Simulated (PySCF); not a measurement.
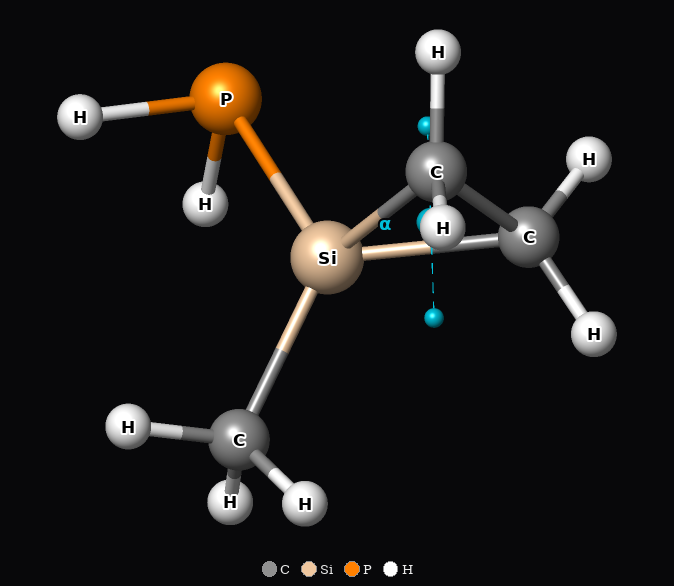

The small points mark where nucleus-independent chemical shifts (NICS) were computed: at the centre of each lettered ring and 1 Å above and below it. The computed structure is the end point of a PBE0-D3(BJ)/def2-SVP optimisation. No frequency run is at hand to confirm it as a minimum. Level of theory: GIAO mPW1PW91/pcSseg-1 NMR shielding, non-relativistic, gas phase (PySCF 2.14.0).

Give NICS(0), NICS(1) and the out-of-plane component NICS(1)zz for each ring (means of the two sides).

```csv
ring,members,NICS(0),NICS(1),NICS(1)zz
α,C2Si,−27.3,−7.9,−16.1
```

Values in ppm.

Run time: the mPW1PW91/pcSseg-1 NMR shielding run behind this (14 atoms in its input) took 11 s (wall time) on one thread of Arm Neoverse V1, with a peak memory of 0.81 GiB. The host was shared with other jobs, which can slow a run.
